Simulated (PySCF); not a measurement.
# C5H7ClF2: circular dichroism and optical rotation

Wanted: circular dichroism and optical rotation for C5H7ClF2 (`FC(F)C[C@H]1C[C@H]1Cl`).

Computed with PySCF 2.14.0 and routines of our own; the level stands in each step. Atoms count from 0.

## 1. The system as given

15 atoms, charge 0, multiplicity 1; geometry from: GFN2-xTB.

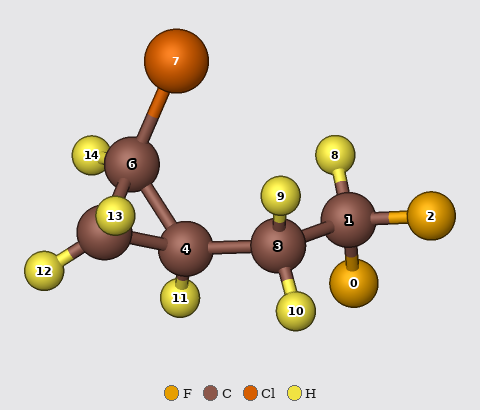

The starting geometry (fluorine amber, carbon brown, chlorine orange, hydrogen yellow).

## 2. Circular dichroism and optical rotation: TDDFT B3LYP/def2-SVPD

The job: settings as JSON, then the geometry in Å.

```
{"job": {"kind": "ecd", "xc": "B3LYP", "basis": "def2-SVPD", "nstates": 12}, "charge": 0, "multiplicity": 1}
F     -1.467495    -1.063498     1.944413
C     -1.714366    -0.256485     0.880795
F     -3.006830    -0.474656     0.537953
C     -0.787322    -0.592397    -0.278380
C      0.652408    -0.332186     0.095236
C      1.652418    -0.004955    -0.976923
C      1.227785     1.050024    -0.005915
Cl     0.216652     2.373409    -0.573234
H     -1.626014     0.784768     1.224637
H     -1.082710     0.020424    -1.130192
H     -0.925819    -1.645450    -0.534244
H      0.993012    -0.927106     0.934433
H      2.655577    -0.394350    -0.899612
H      1.288442     0.074005    -1.989437
H      1.919850     1.396441     0.748560
```

Level: TDDFT B3LYP/def2-SVPD circular dichroism and optical rotation, one conformer, gas phase.

Command:

```console
OMP_NUM_THREADS=1 python excited_run.py task.json out
```

This one command runs all jobs of the session in turn.

The program printed:

```text
coarse grid: 13568 points
cycle   1  E = -854.0191680796  dE =  1.032e+00  |g| = 6.737e-01  |ddm| = 6.183e+00
cycle   2  E = -853.9359494796  dE =  8.322e-02  |g| = 9.984e-01  |ddm| = 1.761e+00
cycle   3  E = -854.1034028709  dE = -1.675e-01  |g| = 7.631e-02  |ddm| = 9.748e-01
cycle   4  E = -854.1044366899  dE = -1.034e-03  |g| = 3.175e-02  |ddm| = 1.498e-01
cycle   5  E = -854.1046565302  dE = -2.198e-04  |g| = 7.738e-03  |ddm| = 6.109e-02
cycle   6  E = -854.1046709047  dE = -1.437e-05  |g| = 2.061e-03  |ddm| = 2.340e-02
cycle   7  E = -854.1046719146  dE = -1.010e-06  |g| = 4.856e-04  |ddm| = 4.410e-03
final grid: 128600 points
cycle   8  E = -854.2135340468  dE = -5.318e-05  |g| = 7.247e-03  |ddm| = 1.657e-01
cycle   9  E = -854.2135216866  dE =  1.236e-05  |g| = 1.087e-02  |ddm| = 2.262e-02
cycle  10  E = -854.2135445838  dE = -2.290e-05  |g| = 5.916e-04  |ddm| = 1.306e-02
cycle  11  E = -854.2135446507  dE = -6.692e-08  |g| = 2.187e-04  |ddm| = 1.485e-03
cycle  12  E = -854.2135446612  dE = -1.042e-08  |g| = 6.007e-05  |ddm| = 4.669e-04
cycle  13  E = -854.2135446620  dE = -8.185e-10  |g| = 1.674e-05  |ddm| = 1.423e-04
converged SCF energy = -854.2135446620

Singlet excitations and rotatory strengths (1e-40 esu^2 cm^2)
state   eV       nm     f(len)   f(vel)    R(len)    R(vel)   main configurations
  1   6.7676   183.2  0.00350  0.00457     1.583     1.974   H->L 0.94
  2   7.1551   173.3  0.00909  0.00983    -0.348    -0.246   H-1->L 0.94
  3   7.3199   169.4  0.00784  0.00660     1.899     2.591   H->L+1 0.95
  4   7.6795   161.4  0.00474  0.00496    -1.288    -1.484   H-1->L+1 0.95
  5   7.8375   158.2  0.02857  0.03098     0.654    -0.016   H->L+2 0.85, H->L+3 0.12
  6   7.8985   157.0  0.00799  0.00741   -10.762   -10.680   H->L+3 0.83, H->L+2 0.12
  7   8.1498   152.1  0.00675  0.00876    15.225    15.381   H-1->L+2 0.88
  8   8.2411   150.4  0.00881  0.00834   -16.254   -15.561   H-1->L+3 0.81
  9   8.2684   149.9  0.01769  0.01472    -8.622    -7.571   H->L+4 0.92
 10   8.3179   149.1  0.01447  0.01453    -4.643    -5.183   H-2->L 0.82
 11   8.5852   144.4  0.02136  0.02094    18.293    17.588   H-1->L+4 0.86, H-2->L+1 0.09
 12   8.7203   142.2  0.01195  0.01292    -7.680    -7.742   H->L+5 0.96

Specific rotation (deg / (dm g/mL))
    nm     length   length(OI)   velocity    alpha(len)  alpha(vel)
  633.0    -112.46    -116.42    -119.25       74.320     74.658
  589.3    -131.23    -135.85    -139.11       74.533     74.873
  546.0    -155.03    -160.48    -164.27       74.799     75.141
  436.0    -257.51    -266.54    -272.41       75.897     76.248
  405.0    -306.25    -316.97    -323.71       76.396     76.749
  365.0    -394.16    -407.95    -416.05       77.259     77.620
  355.0    -422.45    -437.21    -445.70       77.528     77.891
```

Wall time 2.4 min (1 thread of Arm Neoverse N1, shared host); peak memory 0.98 GiB.

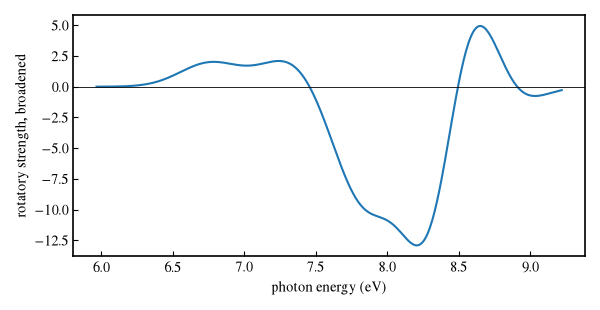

Circular dichroism: velocity-form rotatory strengths under Gaussians of 0.3 eV half-width at 1/e.

## 3. What came out

| quantity | value |
| --- | --- |
| state of largest rotatory strength (velocity form) among 12 (step 2, TDDFT B3LYP/def2-SVPD) | 8.59 eV, R = +17.6 (velocity), +18.3 (length) ·10⁻⁴⁰ esu² cm² |
| specific rotation at 633.0 nm (step 2, TDDFT B3LYP/def2-SVPD) | -119.2 (velocity), -112.5 (length) |

**Reading.** Rotations belong to one conformer.
